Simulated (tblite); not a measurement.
Frequency calculation, with input and output: C$_{3}$H$_{9}$NO$_{2}$Si$_{2}$

The run: frequency calculation of C$_{3}$H$_{9}$NO$_{2}$Si$_{2}$. Method and program: GFN2-xTB harmonic vibrations, gas phase (tblite 0.8.0).

It belongs to a series of runs on one base structure; here: H on C replaced by CHO.

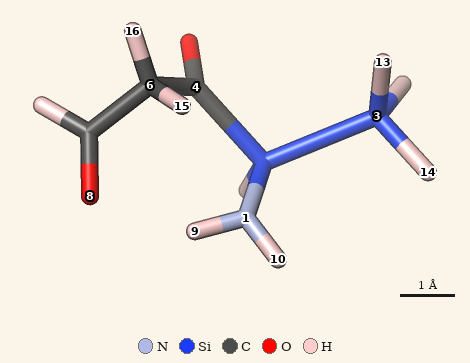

**Figure 1.** The structure as given in the input (stick view, seen at a tilt; atoms are numbered from 1 in the order of the input).

The input:
```
{"job": {"kind": "ir", "xc": "GFN2-xTB", "basis": "xTB"}, "charge": 0, "multiplicity": 1}
N      0.749522    -1.116586    -1.066970
Si     0.810121     0.524043    -0.555969
Si     2.584710     0.810763     0.895324
C     -0.834294     0.769512     0.403008
O     -1.183889     1.855803     0.788479
C     -1.709644    -0.469425     0.681067
C     -2.542986    -0.630814    -0.541903
O     -2.179507    -1.180204    -1.551546
H     -0.103112    -1.460744    -1.494390
H      1.549628    -1.525426    -1.521568
H      0.700873     1.546384    -1.614405
H      2.901136     2.225113     1.093262
H      2.358603     0.234042     2.224775
H      3.800217     0.181711     0.367092
H     -1.046184    -1.321646     0.814622
H     -2.329600    -0.285454     1.557017
H     -3.532591    -0.145043    -0.487804
```

The first line tells a small driver script what to run in tblite; the rest is the geometry in Å.

Run on 1 CPU thread, shared host.

Launch command:
```bash
OMP_NUM_THREADS=1 python <driver script> task.json out
```

What the program printed:
```
mode    cm-1     km/mol
  1     -25.3      0.04
  2      32.7      1.67
  3      76.7      1.54
  4      90.3      9.73
  5     110.4     10.12
  6     168.6     12.47
  7     184.0      2.67
  8     190.5      3.70
  9     289.5     10.39
 10     345.4     12.23
 11     367.5     25.97
 12     434.5     20.14
 13     441.7     29.54
 14     472.0      1.24
 15     492.5      9.15
 16     543.1      3.21
 17     618.4     49.33
 18     623.1    110.59
 19     633.8    299.89
 20     671.1    151.93
 21     786.2    575.98
 22     805.8    112.85
 23     807.5    156.09
 24     836.0     69.43
 25     871.8      7.77
 26     910.8     83.23
 27     968.5     51.70
 28    1003.2      3.32
 29    1053.9    237.45
 30    1135.1     21.97
 31    1177.8     76.37
 32    1368.9     19.17
 33    1431.1      3.53
 34    1503.2     87.26
 35    1707.4    555.93
 36    1763.4     81.74
 37    2132.9    243.23
 38    2225.8    357.29
 39    2229.4    262.23
 40    2264.2    285.87
 41    2807.0    102.12
 42    3005.2      2.49
 43    3022.3     16.61
 44    3370.5     57.52
 45    3495.5      0.88
```

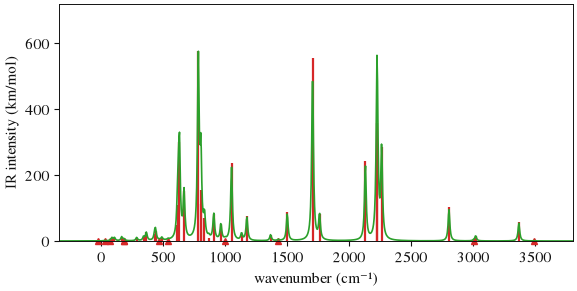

**Figure 2.** Harmonic infrared spectrum, unscaled: sticks (degenerate modes added up, dark ones marked on the axis) with a Lorentzian envelope of 16 cm⁻¹ full width, scaled to the tallest stick; imaginary modes are drawn at negative wavenumbers. 45 modes from 25i to 3496 cm⁻¹, 1 imaginary beyond 8i (25i cm⁻¹): not a clean minimum; so soft a mode can be a shallow saddle, an incomplete relaxation or noise of the force constants. The strongest line is at 786 cm⁻¹ (576 km/mol).

Key numbers:

| quantity | value |
| --- | --- |
| outcome | converged |
| total energy | −693.4664 eV |
| zero-point energy | 70.7200 kcal/mol |
| wall time | 1.1 s |
| peak memory | 0.18 GiB |

Hardware: one thread of Arm Neoverse N1. The machine was shared with other jobs.
